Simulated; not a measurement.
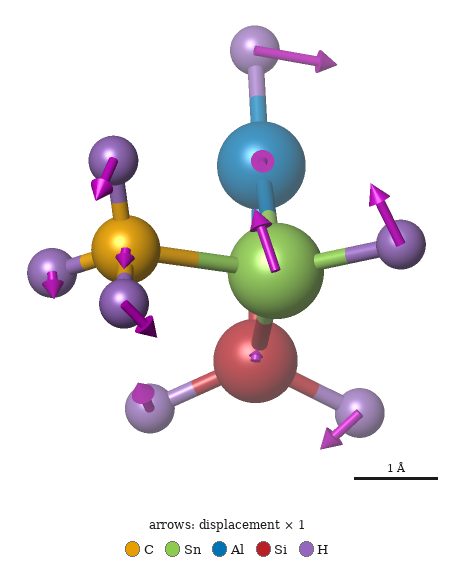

A relaxation of CH₇AlSiSn (coarse preliminary run). The starting structure is drawn; purple arrows show the displacements, at their true length. The two geometries are superimposed by the best rigid fit.

A ball-and-stick model, seen from a free direction.

The start comes from a force field.

These are results of RKS PBE-D4/def2-SVP, not measurements.

Input
```yaml
crystal:
  periodic: [false, false, false]
  atoms:
    - {symbol: C, position_ang: [-1.314900, 1.458400, -0.460900]}
    - {symbol: Sn, position_ang: [-0.844000, -0.537300, -0.067000]}
    - {symbol: Al, position_ang: [1.241700, -0.584200, 1.615500]}
    - {symbol: Si, position_ang: [1.541400, -1.159200, -0.652000]}
    - {symbol: H, position_ang: [-2.124500, 1.528700, -1.294800]}
    - {symbol: H, position_ang: [-1.773000, 1.985200, 0.445500]}
    - {symbol: H, position_ang: [-0.431700, 2.059300, -0.793200]}
    - {symbol: H, position_ang: [-2.018400, -1.676000, 0.418700]}
    - {symbol: H, position_ang: [1.918800, -0.341300, 3.116800]}
    - {symbol: H, position_ang: [2.198700, -0.186200, -1.440600]}
    - {symbol: H, position_ang: [1.671200, -2.604500, -0.867200]}
basis:
  gaussian: {orbitals: def2-SVP}
hamiltonian: {xc: pbe, dispersion: d4}
relax: {f_tol: 0.03, max_steps: 200}
```

Run as
```bash
dft run in.yaml --threads 4 --pin off --events-out ev --progress --plain --max-ram 10444MiB
```

What happened in the run?

Answer. After 23 accepted moves (24 points after the start) the energy has fallen by 78.8 kJ/mol. Largest force component: 2.1 eV/Å at the start, 0.017 eV/Å at the end. The line search rejected the trial step at point 12 of the run, counted from 0. The forces were under the threshold at step 7 (counted from 0), but the run went on from there. The atom that moves furthest after the best rigid fit is H9 (1.05 Å). By element the largest moves are H 1.05 Å, Sn 0.81 Å, Al 0.41 Å, C 0.27 Å, Si 0.15 Å. Among the contacts that change: Sn2–Si4 2.534 → 2.734 Å, Si4–H10 1.414 → 1.515 Å, C1–Sn2 2.088 → 2.184 Å, Al3–H9 1.665 → 1.605 Å. Among the angles between lasting bonds that change: Sn2–Si4–H11 111.0° → 139.1°, C1–Sn2–Al3 108.1° → 134.4°, Sn2–Si4–H10 113.4° → 91.1°. The run took 28 s on 4 threads of Arm Neoverse V2, on a shared host.
